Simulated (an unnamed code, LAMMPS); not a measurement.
# Aqueous Mg2+ and SO4 2-, 1.6 mol of salt per kg of water at 330 K (111 atoms): cost and accuracy of settings, part 3 of 4

Aim: see how far forces, energy, pressure and gap of aqueous Mg2+ and SO4 2-, 1.6 mol of salt per kg of water at 330 K (111 atoms) move when the settings change, and what each change costs. A setting counts as converged where the r.m.s. difference of forces stays under 1 % of the r.m.s. force.

unnamed code; Kohn-Sham DFT, PBE+D3(BJ), PAW (set soft_2), plane waves.

The cell: 39 O, 1 S, 70 H and 1 Mg. The network of contacts between molecules at the start is that of the classical potential that made the cell. The density was typed from a rule of thumb and may lie off the real one at this temperature. Only the Γ point is sampled in the main run, in a cell whose shortest periodic width is 10 Å.

So far. Step 5 (Functional HSE06+D3(BJ)): Forces differ from the reference by 360 meV/Å r.m.s., 60 % of their size; the pressure by -2.6 GPa and the gap by +1.9 eV. It took 78 s and 15 cycles; the reference's time can't be set against it, since the two runs asked for unlike analyses. Step 6 (Spin polarised): Forces differ from the reference by 0.012 meV/Å r.m.s., 0.0019 % of their size. The run ended on the unpolarised solution; from a start without moments that doesn't show that none is preferred.

### 7. Support functions high

The cell is solved in localised support functions. Besides, the program derives a nominal cutoff of 631 eV for this run, against the reference's 420.

This step: Kohn-Sham DFT, PBE+D3(BJ), PAW (set soft_2), localised support functions (high) (unnamed code).

The input, input.yaml:

```yaml
crystal:
  lattice:
    - [10.16539, 0.0, 0.0]
    - [0.0, 10.16539, 0.0]
    - [0.0, 0.0, 10.16539]
  atoms:
    [... the 111 atom lines of step 3 ...]
kpoints:
  mp_grid: { grid: [1, 1, 1] }
hamiltonian:
  xc: pbe
  dispersion: d3bj
scf:
  occupations: { method: gaussian, width: 0.05 }
  eigensolver: { kind: { support_functions: { accuracy: high } } }
  max_iter: 150
output:
  forces: true
  stress: true
  populations: true
  dos:
    method: { smearing: { sigma: 0.08 } }
    de: 0.1
    projected: { site_lists: { H: [H], Mg: [Mg], O: [O], S: [S] } }
  eigenvalues: true
```

On the command line:

```bash
$ dft run input.yaml --threads 8 --pin off --max-ram 15872MiB --backend cpu --events-out ev --progress --plain --runs-dir out
```

Numbers of over 12 decimals in the logs are rounded to 6 here.

Log:

```text
Warning: scf.eigensolver.kind.support_functions: disabling space-group detection — the functions' gradient is summed over unrotated k-points, so no spatial operation reduces the k-mesh or symmetrises the density; time reversal is kept, so that k and −k are solved as one point where they differ and the mesh holds both, and exact exchange and, on two spinor components, a DFT+U term hold to it where the run has them: [...]
Warning: basis.ecutwfc = 631 eV, auto-derived: no grid that the accuracy of the support functions lays serves the files at the lower one that their records recommend; a deck with other species or settings can derive another value
settings of this run that can trade accuracy for cost: scf.eigensolver.kind.support_functions [...]
[...]
Crystal: 111 atoms, lattice volume = 1050.442 Å³
Basis set: ecut = 631 eV, 37705 PW (Γ), exchange–correlation on 216×216×216 points (8 copies of the dense FFT grid, shifted against one another)
Bands: 192, of which v1, the nominal top of the filled ones, is band 160 counted from 1 (159 counted from 0)
Symmetry: 1 space group operations
k-points: 1
[...]
SCF iter   1: F=—  HF=-26083.544210 eV  |F-HF|=—  |Δ(HF+E_count)|=         —  Δρ=1.03e-1  dr2=9.21e1  ethr=1.00e-1
[...]
SCF iter  16: F=—  HF=-26087.472605 eV  |F-HF|=—  |Δ(HF+E_count)|=   2.94e-4  Δρ=9.90e-7  dr2=9.86e-9  ethr=9.35e-12  κ⁻¹=4.2e-7(r=7)
SCF iter  17: F=-26087.472796 eV  HF=-26087.472796 eV  |F-HF|=3.57e-10  |Δ(HF+E_count)|=   1.91e-4  Δρ=4.72e-7  dr2=3.03e-9  ethr=3.08e-12
SCF 1 converged in 17 iterations: F = -26087.474806 eV  dr2 = 3.03e-9
[...]
output.dos: on the support functions the solved levels are converged up to 6.089 eV from the Fermi level, so that the curves end at 5.578 eV, below the run's highest bands: a larger scf.n_extra_bands or scf.max_iter (beside forces or a stress its default or more) can extend them
SCF converged after 17 iterations
[...]
Free energy (F): -26087.474806 eV
[...]
Internal energy: -26087.474806 eV  (E = F + TS)
E sigma→0 (E₀):  -26087.474806 eV
Fermi energy:    0.499410 eV
[...]
Σ components = -26087.474806   (vs F -26087.474806, Δ=0.00e0)
--- Forces (eV/Å), atoms counted from 1 ---
  atom   1  O     -1.37817386    -0.08803833    -0.00489178
  atom   2  S      0.11613954    -0.44049853     0.34475768
  atom   3  O      0.23365983    -0.93980894     2.99394431
  atom   4  O      0.69748515    -1.79703290    -2.77116472
[...]
atom 111  Mg     0.54710887    -0.32494346     0.33412623
  max |Σ_I F_I| component: 1.43e-3 eV/Å
--- Stress (GPa, compression-positive) ---
       -1.319701       0.436122      -0.080042
        0.436123      -1.224868      -0.121679
       -0.080042      -0.121679      -0.627701
  P = ⅓ Tr σ = -1.0574 GPa (-10.574 kbar)
--- Band table (eV) ---
[...]
--- Löwdin populations: 111 sites ---
  site symbol       q [e]
     0      O      6.7505
     1      S      3.4192
     2      O      6.7773
[...]
110     Mg      8.3755
  spilling = 0.011451 (of n_electrons = 320.000000)
[...]
```

The job ended after 4.5 min (8 threads of Arm Neoverse V1, shared host; peak memory 8.4 GiB; 35 min of CPU time).

The program notes that the band table was not solved further than the SCF left it and it switched symmetry off.

Keys that differ from the reference: support_functions.accuracy = "high" and scf.max_iter = 150.

Forces differ from the reference by 12 meV/Å r.m.s., 2.0 % of their size, over a tolerance of 1 %; the energy by -6.2 meV/atom and the pressure by -0.086 GPa. It took 4.5 min and 17 cycles; the reference's time can't be set against it, since the two runs asked for unlike analyses.

### 8. Norm-conserving potentials (1240 eV)

Another set of potentials is tried, to see how much of the result hangs on them. Both sets freeze the same number of core electrons. Besides, the cutoff goes from 420 to 1240 eV.

This step: Kohn-Sham DFT, PBE+D3(BJ), norm-conserving pseudopotentials, plane waves (unnamed code).

input.yaml, the sections that differ from step 7:

```yaml
hamiltonian:
  xc: pbe
  dispersion: d3bj
  pseudopotentials: { kind: nc }
scf:
  occupations: { method: gaussian, width: 0.05 }
output:
  forces: true
  stress: true
  populations: true
  dos:
    method: { smearing: { sigma: 0.1 } }
    de: 0.1
    projected: { site_lists: { H: [H], Mg: [Mg], O: [O], S: [S] } }
  eigenvalues: true
# crystal, kpoints: as in step 7
```

Log:

```text
[...]
Crystal: 111 atoms, lattice volume = 1050.442 Å³
Basis set: ecut = 1240 eV, 104199 PW (Γ), exchange–correlation on 240×240×240 points (8 copies of the dense FFT grid, shifted against one another)
Bands: 271, of which v1, the nominal top of the filled ones, is band 160 counted from 1 (159 counted from 0)
Symmetry: 1 space group operations
[...]
k-points: 1
[...]
SCF iter   1: F=—  HF=-21190.785967 eV  |F-HF|=—  |Δ(HF+E_count)|=         —  Δρ=1.25e-1  dr2=1.30e2  ethr=3.10e-3  ⟨swp⟩=6.0  Hψ=1438  notcnv=0  defer=62
[...]
SCF iter  10: F=—  HF=-21151.277287 eV  |F-HF|=—  |Δ(HF+E_count)|=   9.70e-7  Δρ=9.80e-6  dr2=7.33e-7  ethr=5.30e-10  ⟨swp⟩=3.0  Hψ=341  notcnv=0  defer=104
SCF iter  11: F=-21151.277287 eV  HF=-21151.277287 eV  |F-HF|=1.59e-8  |Δ(HF+E_count)|=   4.58e-9  Δρ=1.70e-6  dr2=2.31e-8  ethr=3.13e-11  ⟨swp⟩=17.0  Hψ=2458  notcnv=0
SCF 1 converged in 11 iterations: F = -21151.277287 eV  dr2 = 2.31e-8
SCF converged after 11 iterations
Free energy (F): -21151.277287 eV
[...]
Internal energy: -21151.277287 eV  (E = F + TS)
E sigma→0 (E₀):  -21151.277287 eV
Fermi energy:    0.490181 eV
[...]
Σ components = -21151.277287   (vs F -21151.277287, Δ=0.00e0)
--- Forces (eV/Å), atoms counted from 1 ---
  atom   1  O     -1.38414677    -0.09000491    -0.01251795
  atom   2  S      0.10409284    -0.42460073     0.35070981
  atom   3  O      0.23611556    -0.95416230     3.01527056
  atom   4  O      0.70651198    -1.81315999    -2.79477305
[...]
atom 111  Mg     0.55096440    -0.32166073     0.34064878
  max |Σ_I F_I| component: 1.40e-4 eV/Å
--- Stress (GPa, compression-positive) ---
       -1.408138       0.429902      -0.083881
        0.429902      -1.329220      -0.120492
       -0.083881      -0.120492      -0.717839
  P = ⅓ Tr σ = -1.1517 GPa (-11.517 kbar)
--- Band table (eV) ---
[...]
--- Löwdin populations: 111 sites ---
  site symbol       q [e]
     0      O      6.7531
     1      S      3.4070
     2      O      6.7815
[...]
110     Mg      8.3799
  spilling = 0.011894 (of n_electrons = 320.000000)
```

The job ended after 26 s (8 threads; peak memory 4.1 GiB; 3.3 min of CPU time).

Forces differ from the reference by 23 meV/Å r.m.s., 3.9 % of their size; the pressure by -0.18 GPa and the gap by -0.011 eV. It took 26 s and 11 cycles; the reference's time can't be set against it, since the two runs asked for unlike analyses.

### 9. K-mesh 2×2×2

Large cells are often run on few k-points; this run checks whether the reference had enough.

This step: Kohn-Sham DFT, PBE+D3(BJ), PAW (set soft_2), plane waves (unnamed code).

input.yaml, the sections that differ from step 8:

```yaml
kpoints:
  mp_grid: { grid: [2, 2, 2] }
hamiltonian:
  xc: pbe
  dispersion: d3bj
output:
  forces: true
  stress: true
  populations: intrinsic
  dos:
    method: { smearing: { sigma: 0.08 } }
    de: 0.1
    projected: { site_lists: { H: [H], Mg: [Mg], O: [O], S: [S] } }
  eigenvalues: true
# crystal, scf: as in step 8
```

Log:

```text
[...]
Crystal: 111 atoms, lattice volume = 1050.442 Å³
Basis set: ecut = 420 eV, 20377 PW (Γ), exchange–correlation on 144×144×144 points (8 copies of the dense FFT grid, shifted against one another)
Bands: 271, of which v1, the nominal top of the filled ones, is band 160 counted from 1 (159 counted from 0)
Symmetry: 1 space group operations
[...]
k-points: 8
[...]
SCF iter   1: F=—  HF=-26086.936907 eV  |F-HF|=—  |Δ(HF+E_count)|=         —  Δρ=3.07e-3  dr2=9.28e-2  ethr=1.77e-3  ⟨swp⟩=5.5  Hψ=9564  notcnv=0  defer=544
[...]
SCF iter   8: F=—  HF=-26086.864870 eV  |F-HF|=—  |Δ(HF+E_count)|=   5.29e-7  Δρ=4.75e-6  dr2=2.04e-7  ethr=2.99e-10  ⟨swp⟩=2.0  Hψ=2578  notcnv=0  defer=838
SCF iter   9: F=-26086.864870 eV  HF=-26086.864870 eV  |F-HF|=4.79e-9  |Δ(HF+E_count)|=   8.32e-9  Δρ=1.35e-6  dr2=1.61e-8  ethr=3.13e-11  ⟨swp⟩=14.6  Hψ=14261  notcnv=0
SCF 1 converged in 9 iterations: F = -26086.864870 eV  dr2 = 1.61e-8
[...]
SCF converged after 9 iterations
Free energy (F): -26086.864870 eV
[...]
Internal energy: -26086.864870 eV  (E = F + TS)
E sigma→0 (E₀):  -26086.864870 eV
Fermi energy:    0.500009 eV
[...]
Σ components = -26086.864870   (vs F -26086.864870, Δ=0.00e0)
--- Forces (eV/Å), atoms counted from 1 ---
  atom   1  O     -1.37148601    -0.08906997    -0.00557267
  atom   2  S      0.09966731    -0.43946965     0.34781139
  atom   3  O      0.23982070    -0.94192102     2.99685864
  atom   4  O      0.70289130    -1.80425941    -2.77521185
[...]
atom 111  Mg     0.54652168    -0.32533974     0.33488372
  max |Σ_I F_I| component: 5.93e-5 eV/Å
--- Stress (GPa, compression-positive) ---
       -1.246437       0.436450      -0.083864
        0.436449      -1.138621      -0.119521
       -0.083864      -0.119521      -0.555037
  P = ⅓ Tr σ = -0.9800 GPa (-9.800 kbar)
--- Band table (eV; the first three rows and the last of 8) ---
[...]
--- intrinsic populations: 111 sites ---
  site symbol       q [e]
     0      O      6.8717
     1      S      3.4674
     2      O      6.9131
[...]
110     Mg      8.3764
  spilling = 0.000000 (of n_electrons = 320.000000)
```

The job ended after 51 s (8 threads; peak memory 8.7 GiB; 6.5 min of CPU time).

Forces differ from the reference by 3.1 meV/Å r.m.s., 0.52 % of their size, within a tolerance of 1 %; the energy by -0.75 meV/atom. It took 51 s and 9 cycles; the reference's time can't be set against it, since the two runs asked for unlike analyses.

### 10. The ladder side by side

Each row is set against the plane-wave reference (Kohn-Sham DFT, PBE+D3(BJ), PAW (set soft_2), plane waves; r.m.s. force component 0.599 eV/Å). Energies are set beside the reference only for runs with its functional, potentials and electron count. Times are for 8 threads of Arm Neoverse V1, shared host. The reference's time includes ELF and grids, which some other runs skip.

```tsv
run	Δ force, r.m.s. (meV/Å)	share of r.m.s. force (%)	Δ energy (meV/atom)	Δ pressure (GPa)	Δ gap (eV)	cycles	time	host memory (GiB)
reference	-	-	-	-	-	9	8 s	1.2
dispersion D3(BJ)+ATM	0.236	0.0394	-	0.0673	0	9	8.9 s	1.2
functional HSE06+D3(BJ)	360	60.1	-	-2.57	1.86	15	78 s	2.5
spin polarised §	0.012	0.0019	0	0	0	11	8.5 s	1.4
support functions high	12.1	2.03	-6.25	-0.086	8.0e-4	17	4.5 min	8.4
norm-conserving potentials (1240 eV)	23.4	3.91	-	-0.180	-0.0106	11	26 s	4.1
k-mesh 2×2×2	3.13	0.523	-0.750	-0.0086	-0.0011	9	51 s	8.7
```

§ No starting moments were typed, so this run doesn't test for magnetism.

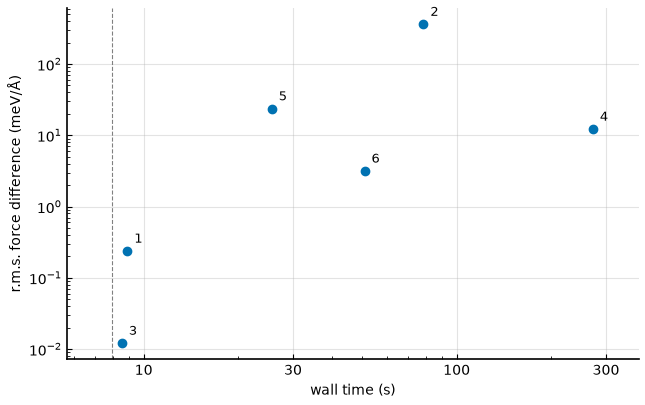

Force difference from the reference against wall time; the dashed line marks the reference's time. Points: 1 dispersion D3(BJ)+ATM; 2 functional HSE06+D3(BJ); 3 spin polarised; 4 support functions high; 5 norm-conserving potentials (1240 eV); 6 k-mesh 2×2×2.

### 11. What the reference run shows

With the settings judged, the reference run is read for its physics.

Neighbours are counted within 1.21 Å (H-O), 2.52 Å (O-Mg), 1.88 Å (O-S).

Length of the force by element and coordination:

```tsv
element	coordination	atoms	mean length of the force (eV/Å)	spread	least	most
H	all	70	0.920	0.324	0.179	1.53
Mg	all	1	0.719	0	0.719	0.719
O	all	39	0.927	0.686	0.280	3.37
O	1	4	2.64	0.773	1.38	3.37
O	2	29	0.727	0.289	0.280	1.24
O	3	6	0.753	0.270	0.435	1.13
S	all	1	0.571	0	0.571	0.571
```

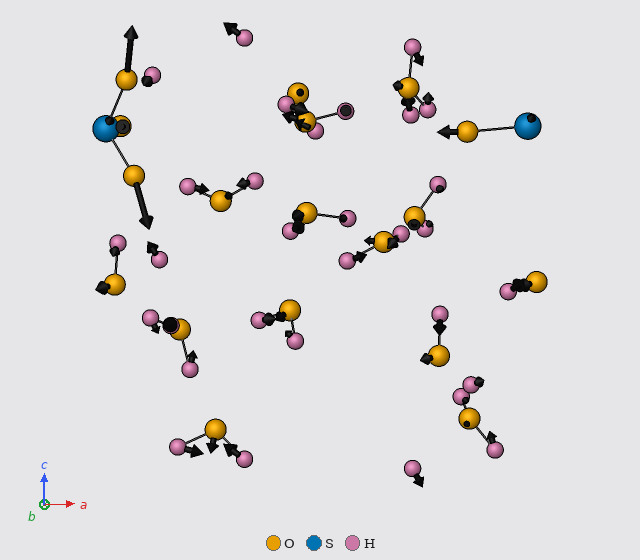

Forces as arrows; the longest in the cell is 3.37 eV/Å. Drawn is a slice 4 Å thick, seen along the normal of the ac plane. Bonds to atoms that aren't drawn are left out.

Löwdin charges by element and coordination (they lack the spilled electrons, 0.033 e an atom on average):

```tsv
element	coordination	atoms	mean charge (e)	spread	least	most
H	all	70	0.388	0.0106	0.367	0.418
Mg	all	1	1.62	0	1.62	1.62
O	all	39	-0.711	0.0357	-0.785	-0.647
O	1	4	-0.768	0.014	-0.785	-0.751
O	2	29	-0.693	0.019	-0.735	-0.647
O	3	6	-0.761	0.0095	-0.774	-0.752
S	all	1	2.58	0	2.58	2.58
```

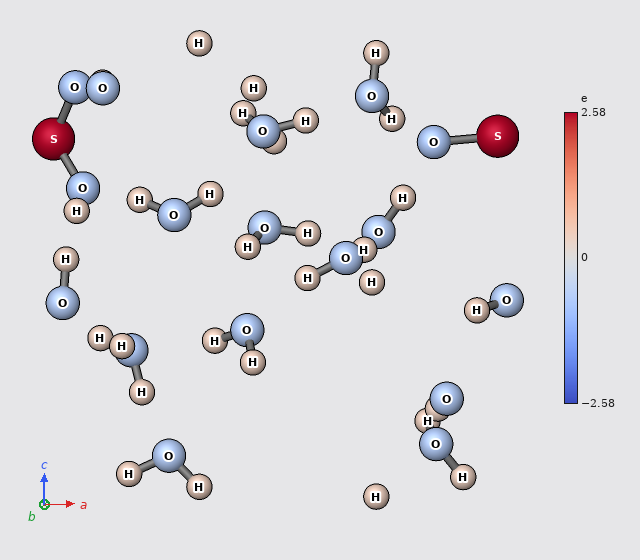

Atoms coloured by Löwdin charge. Drawn is a slice 4 Å thick, seen along the normal of the ac plane. Bonds to atoms that aren't drawn are left out.

Density of states as counts of states in windows of 1 eV (from the Fermi level), total and the larger projections:

```tsv
from (eV)	to (eV)	total	O p	H s	O s
-18	-12	0.0	0.0	0.0	0.0
-12	-11	2.0	1.0	0.3	0.6
-11	-10	2.4	1.6	0.6	0.1
-10	-9	32.5	22.1	9.2	0.4
-9	-8	34.2	23.8	9.2	0.5
-8	-7	8.9	6.3	1.4	0.5
-7	-6	16.7	13.3	1.6	1.5
-6	-5	29.7	24.7	2.0	2.4
-5	-4	27.9	24.8	0.9	1.7
-4	-3	46.0	44.8	0.3	0.4
-3	-2	33.7	33.2	0.1	0.1
-2	2	0.0	0.0	0.0	0.0
2	3	2.0	0.1	1.3	0.5
3	4	4.0	0.4	2.4	0.6
4	5	11.3	1.1	6.3	1.7
```

Between -26 and -18 eV lie 76 more states.

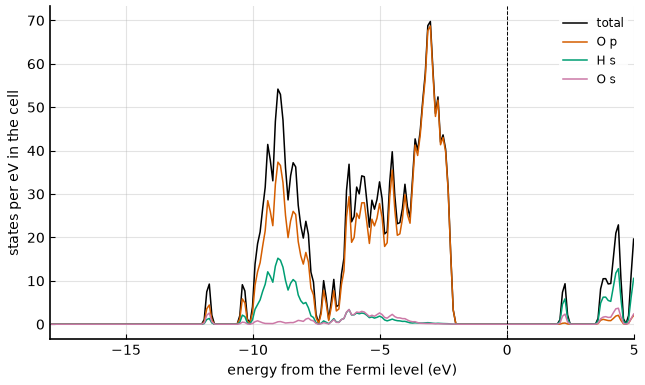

Total and projected density of states, with the broadening of the input.

The levels nearest the highest filled one (over half full), pooled over k-points and spins:

```tsv
level less the highest filled one (eV)	occupation
-0.251	2
-0.232	2
-0.202	2
-0.107	2
-0.0902	2
0	2
4.49	0
5.98	0
6.17	0
6.38	0
6.51	0
6.59	0
```

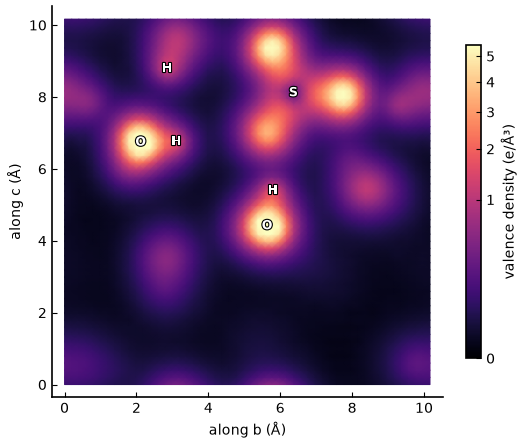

Valence density in the bc plane at fractional x = 0.022, with atoms of S and H and O within 0.2 Å of it. It is the smooth field of the valence electrons, not physical close to the nuclei. The colour scale is stretched toward low values.

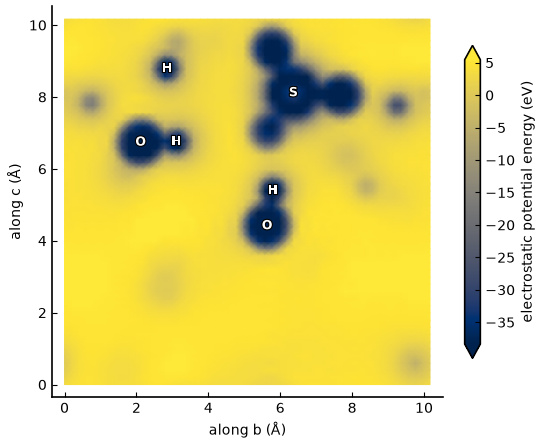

Electrostatic potential energy in the bc plane at fractional x = 0.022, with atoms of S and H and O within 0.2 Å of it. With pseudopotentials it is smooth inside the atoms' cores, unlike the true potential.

Mean Löwdin charges: H +0.39, Mg +1.62, O -0.71, S +2.58 e (they miss 1.1 % of the electrons, so they add up to more than the cell's charge). The largest share in the top eV of filled states is O p (99 % of the projected weight), and in the lowest eV of empty states H s (68 % of the projected weight).

(Part 3 of 4 ends here.)

[Logs are printed without paths, hosts, clocks, repeated set-up lines and the standing remarks that a program may print on its own settings, such as how far it seeks lower states.]

[Hosts, paths, dates, database ids (printed as entryN), source tags and the programs' standing remarks are cut or masked in the printed files.]
